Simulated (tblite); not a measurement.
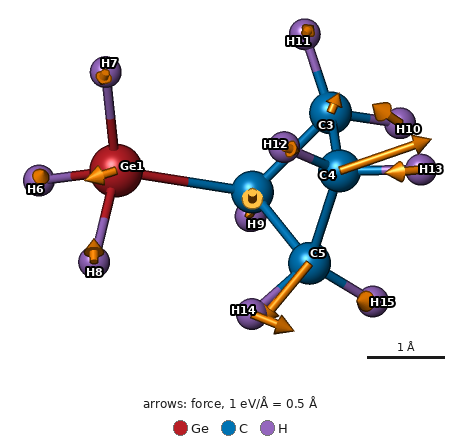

Starting geometry of C4H10Ge with the computed forces as orange arrows. A ball-and-stick model, seen at a tilt.

Method: GFN2-xTB geometry optimisation, gas phase (tblite). 

Question: What follows when this structure is relaxed?

Answer: It isn't relaxed: the largest force vector, on a C atom, is 2.57 eV/Å. The final displacements have little in common with the starting forces (cosine between the two patterns 0.17). The energy falls by 55.3 kJ/mol in 113 geometry steps. The largest move after the best rigid fit is that of an H atom, 1.26 Å. By element the largest moves are H 1.26 Å, C 0.32 Å, Ge 0.21 Å. Near-neighbour distances that change, for instance: Ge–H 1.566 → 1.497 Å, C–C 1.492 → 1.533 Å, Ge–H 1.537 → 1.497 Å, C–H 1.127 → 1.089 Å. Bond angles that change, for instance: C–C–H 106.7° → 116.5°, H–C–H 116.2° → 108.7°, H–Ge–H 114.2° → 107.1°. Among other motions, torsion angles change about C–Ge by about 50°.

The GFN2-xTB geometry optimisation behind this (15 atoms in its input) took 0.42 s on one thread of Arm Neoverse V2, with a peak memory of 0.18 GiB. The host was shared, so the time is rough.
